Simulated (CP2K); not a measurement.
**AM1 run of CH5BOZn (SMILES CO[BH][ZnH])**

What is the energy difference between two shapes of CH5BOZn at AM1? 

Program for the calculation: CP2K 2026.2.

3 further runs of the same task are left out: 3 set aside as unsound or not needed.

### 1 The system as given

CH5BOZn has 9 atoms, charge 0, and is taken as a singlet. SMILES: `CO[BH][ZnH]`. The shape comes from GFN2-xTB, which is rough for such elements, and wasn't checked as a minimum. This is one conformer, not always the lowest.

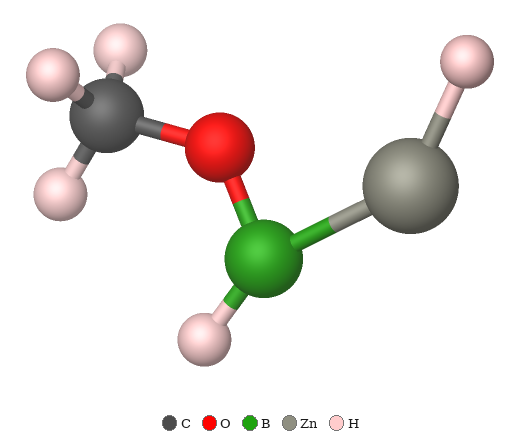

The structure, seen from a chosen angle (carbon dark grey, oxygen red, boron green, zinc grey, hydrogen pink).

### 2 Energy and forces at AM1

File molecule.inp:

```
&GLOBAL
    PROJECT_NAME molecule
    RUN_TYPE ENERGY_FORCE
    PRINT_LEVEL MEDIUM
&END GLOBAL

&FORCE_EVAL
    METHOD Quickstep
    &DFT
        &QS
            METHOD AM1
            EPS_DEFAULT 1.0E-10
            &SE
                &COULOMB
                    CUTOFF [angstrom] 50
                    RC_RANGE [angstrom] 0
                &END COULOMB
                &EXCHANGE
                    CUTOFF [angstrom] 50
                    RC_RANGE [angstrom] 0
                &END EXCHANGE
            &END SE
        &END QS
        &POISSON
            PERIODIC NONE
            POISSON_SOLVER ANALYTIC
        &END POISSON
        &SCF
            SCF_GUESS ATOMIC
            EPS_SCF 1.0E-07
            MAX_SCF 100
            ADDED_MOS 4
            &DIAGONALIZATION
                ALGORITHM STANDARD
            &END DIAGONALIZATION
            &MIXING
                METHOD DIRECT_P_MIXING
                ALPHA 0.4
            &END MIXING
            &SMEAR ON
                METHOD FERMI_DIRAC
                ELECTRONIC_TEMPERATURE [K] 300
            &END SMEAR
        &END SCF
        &PRINT
            &MOMENTS
                PERIODIC F
                REFERENCE COM
                MAX_MOMENT 1
            &END MOMENTS
            &MO ON
                ENERGIES T
                OCCUPATION_NUMBERS T
                NDIGITS 6
                &EACH
                    QS_SCF 0
                &END EACH
                ADD_LAST NUMERIC
            &END MO
            &HIRSHFELD OFF
            &END HIRSHFELD
        &END PRINT
    &END DFT
    &SUBSYS
        &CELL
            ABC 12.8 11.3 11.2
            PERIODIC NONE
        &END CELL
        &COORD
            SCALED T
            C    0.39243750   0.55385044   0.55106875
            O    0.45904766   0.48562920   0.47712679
            B    0.43198672   0.38806106   0.41633571
            Zn   0.57986953   0.38103540   0.35736964
            H    0.42150469   0.54983097   0.64263036
            H    0.39445312   0.64563717   0.52070625
            H    0.31228359   0.52062035   0.54791250
            H    0.34448125   0.35436283   0.42334821
            H    0.68771641   0.44780708   0.36542946
        &END COORD
    &END SUBSYS
    &PRINT
        &FORCES ON
        &END FORCES
    &END PRINT
&END FORCE_EVAL
```

On the command line:

```console
$ OMP_NUM_THREADS=1 cp2k.psmp -i molecule.inp > molecule.out 2>&1
```

Output:

```text
CP2K| version string:                                       CP2K version 2026.2
[...]
 GLOBAL| Method name                                                        CP2K
[...]
 GLOBAL| Run type                                                   ENERGY_FORCE
[...]
                             - Atoms:                                          9
[...]
                             - Spherical basis functions:                     21
[...]
 Number of electrons:                                                         20
[...]
     1 P_Mix/Diag. 0.40E+00    0.0     0.85881123       -16.9305668663 -1.69E+01
[...]
    20 DIIS/Diag.  0.72E-07    0.0     0.00000006       -22.6390289800 -1.24E-13
  *** SCF run converged in    20 steps ***
  Core-core repulsion energy [eV]:                           1055.92108396223352
  Core Hamiltonian energy [eV]:                              -965.63063764702929
  Two-electron integral energy [eV]:                        -1412.65950805781335
  Electronic energy [eV]:                                   -1671.96039167593608
  Electronic entropic energy:                                  -0.00000000000000
  Fermi energy:                                                -0.01312809787370
  Total energy [eV]:                                         -616.03930771370256
  Atomic reference energy [eV]:                               616.42089306757350
  Heat of formation [kcal/mol]:                                 8.79956800208278
[...]
 SE_DIPOLE| Moment [Debye]          0.73196478       0.92700817       0.40960261
 SE_DIPOLE| Derivative [a.u.]       0.00000000       0.00000000       0.00000000
 ENERGY| Total FORCE_EVAL ( QS ) energy [hartree]            -22.639028979971314
 FORCES| Atomic forces [hartree/bohr]
 FORCES|   Atom     x               y               z               |f|
 FORCES|      1 -5.44580282E-03 -4.59582798E-03 -1.37742161E-03   7.25780224E-03
 FORCES|      2  6.56813959E-04  8.24352454E-03  5.64003022E-03   1.00098473E-02
 FORCES|      3  1.48892646E-02  2.85040618E-03 -2.85183469E-03   1.54255624E-02
 FORCES|      4  2.15376730E-02  7.88701670E-03 -1.45915612E-03   2.29827224E-02
 FORCES|      5  9.11975726E-03 -3.19307587E-03  1.76261169E-02   2.01008881E-02
 FORCES|      6  2.60292342E-03  1.74337858E-02 -9.32515227E-03   1.99416790E-02
 FORCES|      7 -1.78572177E-02 -7.13781627E-03 -1.19584738E-03   1.92680745E-02
 FORCES|      8 -9.74946021E-03 -6.05996133E-03 -1.21225452E-03   1.15431654E-02
 FORCES|      9 -1.57539516E-02 -1.54280517E-02 -5.84448052E-03   2.28116138E-02
 FORCES| Sum     1.16573418E-15 -2.55004351E-16 -2.60208521E-16
 FORCES| Total atomic force                                       1.22134019E-15
[...]
```

It took 0.85 s on 1 thread of Intel Xeon 6975P-C (Granite Rapids), shared host; peak memory 0.18 GiB.

### 3 The distorted shape

File run.inp:

```
&FORCE_EVAL
  METHOD QUICKSTEP
  &DFT
    CHARGE 0
    MULTIPLICITY 1
    ! Quickstep
    &QS
      METHOD AM1
      EPS_DEFAULT 1.0E-10
      &SE
        &COULOMB
          CUTOFF [angstrom] 50
          RC_RANGE [angstrom] 0
        &END
        &EXCHANGE
          CUTOFF [angstrom] 50
          RC_RANGE [angstrom] 0
        &END
      &END
    &END
    &POISSON
      PERIODIC NONE
      POISSON_SOLVER ANALYTIC
    &END
    ! self-consistent field
    &SCF
      SCF_GUESS ATOMIC
      EPS_SCF 1.0E-07
      MAX_SCF 100
      ADDED_MOS 4
      &DIAGONALIZATION
        ALGORITHM STANDARD
      &END
      &MIXING
        METHOD DIRECT_P_MIXING
        ALPHA 0.4
      &END
      &SMEAR ON
        METHOD FERMI_DIRAC
        ELECTRONIC_TEMPERATURE [K] 300
      &END
    &END
    &PRINT
      &MOMENTS
        PERIODIC F
        REFERENCE COM
        MAX_MOMENT 1
      &END
      &MO ON
        ENERGIES T
        OCCUPATION_NUMBERS T
        NDIGITS 6
        &EACH
          QS_SCF 0
        &END
        ADD_LAST NUMERIC
      &END
      &HIRSHFELD OFF
      &END
    &END
  &END
  &SUBSYS
    ! box in angstrom
    &CELL
      ABC [angstrom] 12.8 11.2 11.1
      PERIODIC NONE
    &END
    &COORD
      SCALED T
      C    0.40197441   0.54595812   0.54024131
      O    0.46645121   0.48501955   0.46881788
      B    0.43287418   0.38347929   0.40180239
      Zn   0.58494941   0.37218152   0.36501104
      H    0.42713340   0.53625571   0.64106950
      H    0.39224973   0.64227196   0.50740617
      H    0.31253676   0.50659000   0.55196662
      H    0.34419066   0.35772804   0.41982563
      H    0.68746324   0.43818723   0.35893050
    &END
  &END
  &PRINT
    &FORCES ON
    &END
  &END
&END

&GLOBAL
  PROJECT run
  RUN_TYPE ENERGY_FORCE
  PRINT_LEVEL MEDIUM
&END
```

On the command line:

```console
$ OMP_NUM_THREADS=1 cp2k.psmp -i run.inp > run.out 2>&1
```

Output:

```text
CP2K| version string:                                       CP2K version 2026.2
[...]
 GLOBAL| Method name                                                        CP2K
[...]
 GLOBAL| Run type                                                   ENERGY_FORCE
[...]
                             - Atoms:                                          9
[...]
                             - Spherical basis functions:                     21
[...]
 Number of electrons:                                                         20
[...]
     1 P_Mix/Diag. 0.40E+00    0.0     0.89081289       -17.0054332791 -1.70E+01
[...]
    20 DIIS/Diag.  0.30E-07    0.0     0.00000005       -22.6166677637 -7.82E-14
  *** SCF run converged in    20 steps ***
  Core-core repulsion energy [eV]:                           1056.39314561301126
  Core Hamiltonian energy [eV]:                              -964.97157279068733
  Two-electron integral energy [eV]:                        -1413.70480179120682
  Electronic energy [eV]:                                   -1671.82397368629063
  Electronic entropic energy:                                  -0.00000000000000
  Fermi energy:                                                -0.01327178450459
  Total energy [eV]:                                         -615.43082807327949
  Atomic reference energy [eV]:                               616.42089306757350
  Heat of formation [kcal/mol]:                                22.83144296653919
[...]
 SE_DIPOLE| Moment [Debye]          0.42302583       1.48617743       0.04284279
 SE_DIPOLE| Derivative [a.u.]       0.00000000       0.00000000       0.00000000
 ENERGY| Total FORCE_EVAL ( QS ) energy [hartree]            -22.616667763664594
 FORCES| Atomic forces [hartree/bohr]
 FORCES|   Atom     x               y               z               |f|
 FORCES|      1 -1.01352723E-01  3.80085438E-02  8.61237955E-02   1.38326903E-01
 FORCES|      2  1.67022718E-02 -5.58699554E-02 -5.35179222E-02   7.91491364E-02
 FORCES|      3  2.89423043E-02  2.16569031E-02  2.10265607E-02   4.18185926E-02
 FORCES|      4  1.28791988E-02  1.21823752E-03 -1.21272942E-02   1.77321496E-02
 FORCES|      5  2.59783484E-03  1.09935732E-02 -2.64767274E-02   2.87858384E-02
 FORCES|      6  6.65606057E-03 -1.52288140E-02  8.85797561E-03   1.88330468E-02
 FORCES|      7  4.65008737E-02  1.33328346E-02 -1.74982209E-02   5.14420399E-02
 FORCES|      8 -9.04682515E-03 -3.89155382E-03 -4.74786298E-03   1.09330435E-02
 FORCES|      9 -3.87899572E-03 -1.02197690E-02 -1.64030412E-03   1.10535462E-02
 FORCES| Sum    -2.22044605E-16  4.16333634E-17  2.53269627E-16
 FORCES| Total atomic force                                       3.39385692E-16
[...]
```

It took 0.84 s on 1 thread of Intel Xeon 6975P-C (Granite Rapids), shared host; peak memory 0.19 GiB.

### 4 Outcome

At AM1:

```
                                                  quantity          value
                                 first shape: total energy   -22.63903 Eh
                                first shape: dipole moment         1.25 D
                                  first shape: HOMO energy       -9.26 eV
                                  first shape: LUMO energy        0.54 eV
                                first shape: HOMO–LUMO gap        9.80 eV
    first shape: heat of formation at this unrelaxed shape   8.8 kcal/mol
                     first shape: largest force on an atom     1.182 eV/Å
                             distorted shape: total energy   -22.61667 Eh
                            distorted shape: dipole moment         1.55 D
                              distorted shape: HOMO energy       -9.57 eV
                              distorted shape: LUMO energy        0.53 eV
                            distorted shape: HOMO–LUMO gap       10.11 eV
distorted shape: heat of formation at this unrelaxed shape  22.8 kcal/mol
                 distorted shape: largest force on an atom     7.113 eV/Å
                    energy change with the atoms displaced       0.608 eV
```

In words: With the atoms displaced the energy rises by 0.61 eV (14.0 kcal/mol). The first shape isn't relaxed at this level, so the change isn't measured from a minimum. The largest force (first shape) is 1.18 eV/Å: the shape isn't a stationary point for this species at this level.
